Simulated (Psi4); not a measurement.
## Run report: CH₇AlOSi, property calculation

The run: property calculation of CH₇AlOSi. Method and program: PBE0/def2-SVP, RKS (Psi4 1.11).

The geometry comes from this level: PBE0-D4/def2-TZVP.

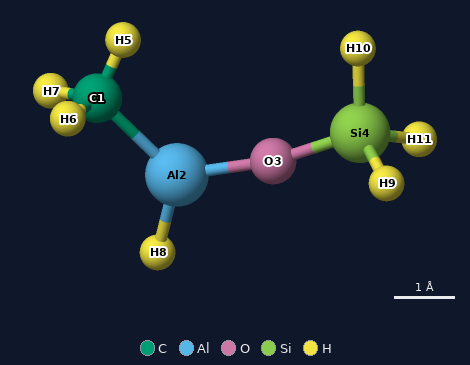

*The structure (ball-and-stick view, seen at a tilt; atoms are numbered from 1 in the order of the input). Sticks mark near contacts.*

### Input (calc.inp)
```
memory 1.6 GB

molecule geom {
  0 1
  C     -1.516100     1.536800    -0.427400
  Al    -1.148200    -0.171900     0.419400
  O      0.407500    -0.823300     0.350400
  Si     1.960700    -1.220800     0.113400
  H     -0.796600     1.774200    -1.214900
  H     -1.467000     2.345400     0.310900
  H     -2.521600     1.566500    -0.857000
  H     -2.226500    -1.018100     1.209700
  H      2.731500    -1.046600     1.374000
  H      2.573500    -0.359900    -0.936300
  H      2.068100    -2.639400    -0.321500
  units angstrom
  symmetry c1
}

set basis def2-SVP
set puream true
set scf_type pk
set dft_radial_points 99
set dft_spherical_points 590

e_tot, wfn = energy('pbe0', return_wfn=True)
oeprop(wfn, 'DIPOLE', 'QUADRUPOLE', 'MULLIKEN_CHARGES', 'LOWDIN_CHARGES', title='PBE0')
```

Machine: 1 thread of Intel Xeon (Granite Rapids), 12 GiB of memory available, shared host.

Command:
```bash
psi4 -n 1 calc.inp calc.out
```

### Output
```
Psi4 1.11 release

   => Loading Basis Set <=

    Name: DEF2-SVP
    Role: ORBITAL
    Keyword: BASIS

         ---------------------------------------------------------
                                   SCF
                              RKS Reference
                        1 Threads,   1525 MiB Core
         ---------------------------------------------------------

  ==> Geometry <==

    Molecular point group: c1
    Full point group: C1

    Geometry (in Angstrom), charge = 0, multiplicity = 1:

       Center              X                  Y                   Z               Mass
    ------------   -----------------  -----------------  -----------------  -----------------
         C           -1.655677497206     1.902238039181    -0.588784867340    12.000000000000
         AL          -1.287777497206     0.193538039181     0.258015132660    26.981538530000
         O            0.267922502794    -0.457861960819     0.189015132660    15.994914619570
         SI           1.821122502794    -0.855361960819    -0.047984867340    27.976926534650
         H           -0.936177497206     2.139638039181    -1.376284867340     1.007825032230
         H           -1.606577497206     2.710838039181     0.149515132660     1.007825032230
         H           -2.661177497206     1.931938039181    -1.018384867340     1.007825032230
         H           -2.366077497206    -0.652661960819     1.048315132660     1.007825032230
         H            2.591922502794    -0.681161960819     1.212615132660     1.007825032230
         H            2.433922502794     0.005538039181    -1.097684867340     1.007825032230
         H            1.928522502794    -2.273961960819    -0.482884867340     1.007825032230

  Running in c1 symmetry.

  Rotational constants: A =      0.42394  B =      0.06179  C =      0.05553 [cm^-1]
  Rotational constants: A =  12709.30506  B =   1852.46428  C =   1664.72747 [MHz]
  Nuclear repulsion =  201.256360327481644

  Charge       = 0
  Multiplicity = 1
  Electrons    = 48
  Nalpha       = 24
  Nbeta        = 24

  ==> Algorithm <==

  SCF Algorithm Type is PK.
  DIIS enabled.
  MOM disabled.
  Fractional occupation disabled.
  Guess Type is SAD.
  Energy threshold   = 1.00e-06
  Density threshold  = 1.00e-06
  Integral threshold = 1.00e-12

  ==> Primary Basis <==

  Basis Set: DEF2-SVP
    Blend: DEF2-SVP
    Number of shells: 49
    Number of basis functions: 99
    Number of Cartesian functions: 103
    Spherical Harmonics?: true
    Max angular momentum: 2

  ==> DFT Potential <==

   => LibXC <=

    Version 7.1.2

   => Composite Functional: PBE0 <=

    PBE0 Hyb-GGA Exchange-Correlation Functional

    Deriv               =              1
    GGA                 =           TRUE
    Meta                =          FALSE

    Exchange Hybrid     =           TRUE
    MP2 Hybrid          =          FALSE

   => Exchange Functionals <=

    0.7500   Perdew, Burke & Ernzerhof

   => Exact (HF) Exchange <=

    0.2500               HF

   => Correlation Functionals <=

    1.0000   Perdew, Burke & Ernzerhof

   => LibXC Density Thresholds  <==

    XC_HYB_GGA_XC_PBEH:  1.00E-15

   => Molecular Quadrature <=

    Radial Scheme          =       TREUTLER
    Pruning Scheme         =           NONE
    Nuclear Scheme         =       TREUTLER

    Blocking Scheme        =         OCTREE
    BS radius alpha        =              1
    Pruning alpha          =              1
    Radial Points          =             99
    Spherical Points       =            590
    Total Points           =         609712
    Total Blocks           =           4289
    Max Points             =            256
    Max Functions          =             97
    Weights Tolerance      =       1.00E-15

  ==> Integral Setup <==

  Using in-core PK algorithm.
   Calculation information:
      Number of atoms:                  11
      Number of AO shells:              49
      Number of primitives:             95
      Number of atomic orbitals:       103
      Number of basis functions:        99

      Integral cutoff                 1.00e-12
      Number of threads:                 1

  Performing in-core PK
  Using 24507450 doubles for integral storage.
  We computed 600535 shell quartets total.
  Whereas there are 750925 unique shell quartets.

  ==> DiskJK: Disk-Based J/K Matrices <==

    J tasked:                  Yes
    K tasked:                  Yes
    wK tasked:                  No
    Memory [MiB]:              732
    Schwarz Cutoff:          1E-12

  Cached 33.3% of DFT collocation blocks in 0.395 [GiB].

  Minimum eigenvalue in the overlap matrix is 1.1810195751E-02.
  Reciprocal condition number of the overlap matrix is 2.2351958850E-03.
    Using symmetric orthogonalization.

  ==> Pre-Iterations <==

  SCF Guess: Superposition of Atomic Densities via on-the-fly atomic UHF (no occupation information).

   -------------------------
    Irrep   Nso     Nmo
   -------------------------
     A         99      99
   -------------------------
    Total      99      99
   -------------------------

  ==> Iterations <==

                        Total Energy        Delta E     RMS |[F,P]|

   @RKS iter SAD:  -648.05230519640554   -6.48052e+02   0.00000e+00
   @RKS iter   1:  -648.52806239100391   -4.75757e-01   9.28140e-03 DIIS/ADIIS
   @RKS iter   2:  -647.99080761244113    5.37255e-01   1.42128e-02 DIIS/ADIIS
   @RKS iter   3:  -648.89249122307592   -9.01684e-01   2.33153e-03 DIIS/ADIIS
   @RKS iter   4:  -648.91446684417247   -2.19756e-02   7.59404e-04 DIIS/ADIIS
   @RKS iter   5:  -648.91736873939453   -2.90190e-03   6.43833e-05 DIIS
   @RKS iter   6:  -648.91739891853115   -3.01791e-05   9.98293e-06 DIIS
   @RKS iter   7:  -648.91739950819385   -5.89663e-07   2.39638e-06 DIIS
   @RKS iter   8:  -648.91739954102889   -3.28350e-08   3.76005e-07 DIIS
  Energy and wave function converged.

  ==> Post-Iterations <==

   Electrons on quadrature grid:
      Ntotal   =   47.9999992959 ; deviation = -7.041e-07

    Orbital Energies [Eh]
    ---------------------

    Doubly Occupied:

       1A    -66.254865     2A    -56.146636     3A    -19.194140
       4A    -10.211050     5A     -5.343630     6A     -4.180520
       7A     -3.682526     8A     -3.680151     9A     -3.680112
      10A     -2.717836    11A     -2.711719    12A     -2.708696
      13A     -0.978646    14A     -0.695274    15A     -0.565416
      16A     -0.455195    17A     -0.413315    18A     -0.409352
      19A     -0.395927    20A     -0.393775    21A     -0.364384
      22A     -0.324179    23A     -0.317892    24A     -0.288761

    Virtual:

      25A     -0.020839    26A      0.014482    27A      0.052869
      28A      0.087861    29A      0.098074    30A      0.098319
      31A      0.115192    32A      0.124827    33A      0.141096
      34A      0.144941    35A      0.157758    36A      0.182583
      37A      0.272954    38A      0.315303    39A      0.334393
      40A      0.353967    41A      0.359954    42A      0.384712
      43A      0.412750    44A      0.431545    45A      0.442444
      46A      0.496621    47A      0.510541    48A      0.544870
      49A      0.554008    50A      0.571129    51A      0.575022
      52A      0.588416    53A      0.607140    54A      0.612120
      55A      0.681993    56A      0.696073    57A      0.707867
      58A      0.718381    59A      0.829782    60A      0.881101
      61A      0.896779    62A      0.919624    63A      0.929166
      64A      1.024060    65A      1.149222    66A      1.170651
      67A      1.222094    68A      1.247960    69A      1.333318
      70A      1.391690    71A      1.528424    72A      1.548588
      73A      1.553986    74A      1.566544    75A      1.645846
      76A      1.688198    77A      1.735171    78A      1.742512
      79A      1.769195    80A      1.792669    81A      1.857930
      82A      1.898687    83A      1.958318    84A      1.974940
      85A      2.022009    86A      2.106198    87A      2.195700
      88A      2.198188    89A      2.278948    90A      2.439119
      91A      2.460125    92A      2.656430    93A      2.663929
      94A      2.700235    95A      2.781204    96A      2.849430
      97A      2.947790    98A      2.951076    99A      3.243198

    Final Occupation by Irrep:
              A
    DOCC [    24 ]
    NA   [    24 ]
    NB   [    24 ]

  @RKS Final Energy:  -648.91739954102889

   => Energetics <=

    Nuclear Repulsion Energy =            201.2563603274816444
    One-Electron Energy =               -1298.0970215030984036
    Two-Electron Energy =                 490.2122879661781099
    DFT Exchange-Correlation Energy =     -42.2890263315902430
    Empirical Dispersion Energy =           0.0000000000000000
    VV10 Nonlocal Energy =                  0.0000000000000000
    Total Energy =                       -648.9173995410288853

Computation Completed

Properties will be evaluated at   0.000000,   0.000000,   0.000000 [a0]

Properties computed using the SCF density matrix

 Multipole Moments:

 ------------------------------------------------------------------------------------
     Multipole            Electronic (a.u.)      Nuclear  (a.u.)        Total (a.u.)
 ------------------------------------------------------------------------------------

 L = 1.  Multiply by 2.5417464519 to convert [e a0] to [Debye]
 Dipole X            :         -0.8547299            0.6581541           -0.1965758
 Dipole Y            :         -2.4309228            2.7809699            0.3500471
 Dipole Z            :          1.5652352           -1.7063729           -0.1411376
 Magnitude           :                                                    0.4255524

 ------------------------------------------------------------------------------------

	total time  =         15 seconds =       0.25 minutes

Properties will be evaluated at   0.000000,   0.000000,   0.000000 [a0]

Properties computed using the PBE0 density matrix

 Multipole Moments:

 ------------------------------------------------------------------------------------
     Multipole            Electronic (a.u.)      Nuclear  (a.u.)        Total (a.u.)
 ------------------------------------------------------------------------------------

 L = 1.  Multiply by 2.5417464519 to convert [e a0] to [Debye]
 Dipole X            :         -0.8547299            0.6581541           -0.1965758
 Dipole Y            :         -2.4309228            2.7809699            0.3500471
 Dipole Z            :          1.5652352           -1.7063729           -0.1411376
 Magnitude           :                                                    0.4255524

 L = 2.  Multiply by 1.3450342976 to convert [e a0^2] to [Debye ang]
 Quadrupole XX       :       -450.9737241          419.6374617          -31.3362625
 Quadrupole XY       :        217.4142209         -217.9031430           -0.4889221
 Quadrupole XZ       :         -4.2681775            5.4612593            1.1930818
 Quadrupole YY       :       -230.1766072          199.4013932          -30.7752140
 Quadrupole YZ       :         41.4506637          -39.6877660            1.7628977
 Quadrupole ZZ       :        -65.9059327           36.5127136          -29.3932192
 Traceless XX        :       -201.9549694          201.1202722           -0.8346973
 Traceless YY        :         18.8421475          -19.1157963           -0.2736488
 Traceless ZZ        :        183.1128220         -182.0044759            1.1083461

 ------------------------------------------------------------------------------------
  Mulliken Charges: (a.u.)
   Center  Symbol    Alpha    Beta     Spin     Total
       1     C     3.22928  3.22928  0.00000 -0.45855
       2    AL     6.10545  6.10545  0.00000  0.78911
       3     O     4.30186  4.30186  0.00000 -0.60371
       4    SI     6.71292  6.71292  0.00000  0.57416
       5     H     0.46229  0.46229  0.00000  0.07543
       6     H     0.46424  0.46424  0.00000  0.07152
       7     H     0.46396  0.46396  0.00000  0.07209
       8     H     0.59059  0.59059  0.00000 -0.18117
       9     H     0.55708  0.55708  0.00000 -0.11417
      10     H     0.55653  0.55653  0.00000 -0.11307
      11     H     0.55581  0.55581  0.00000 -0.11162

   Total alpha = 24.00000, Total beta = 24.00000, Total charge =  0.00000

  Lowdin Charges: (a.u.)
   Center  Symbol    Alpha    Beta     Spin     Total
       1     C     3.16765  3.16765  0.00000 -0.33530
       2    AL     6.22718  6.22718  0.00000  0.54563
       3     O     4.16478  4.16478  0.00000 -0.32955
       4    SI     6.76680  6.76680  0.00000  0.46640
       5     H     0.47800  0.47800  0.00000  0.04401
       6     H     0.47619  0.47619  0.00000  0.04763
       7     H     0.47779  0.47779  0.00000  0.04443
       8     H     0.57577  0.57577  0.00000 -0.15154
       9     H     0.55502  0.55502  0.00000 -0.11003
      10     H     0.55610  0.55610  0.00000 -0.11221
      11     H     0.55473  0.55473  0.00000 -0.10947

  Total alpha = 24.00000, Total beta = 24.00000, Total charge =  0.00000

    Psi4 run time: 0:00:15.47
```

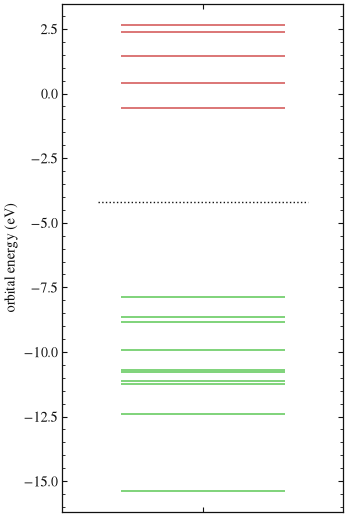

*Orbital energies near the frontier; the dotted line parts filled from empty levels, and levels within 0.02 eV of each other stand side by side.*

Highest filled −7.86 eV, lowest empty −0.57 eV, 7.29 eV apart.

### Summary

| quantity | value |
| --- | --- |
| outcome | converged |
| total energy | −648.917400 hartree |
| basis functions | 99 |
| HOMO | −7.86 eV |
| LUMO | −0.57 eV |
| dipole moment | 1.08 D |
| wall time | 17 s |
| peak memory | 0.84 GiB |
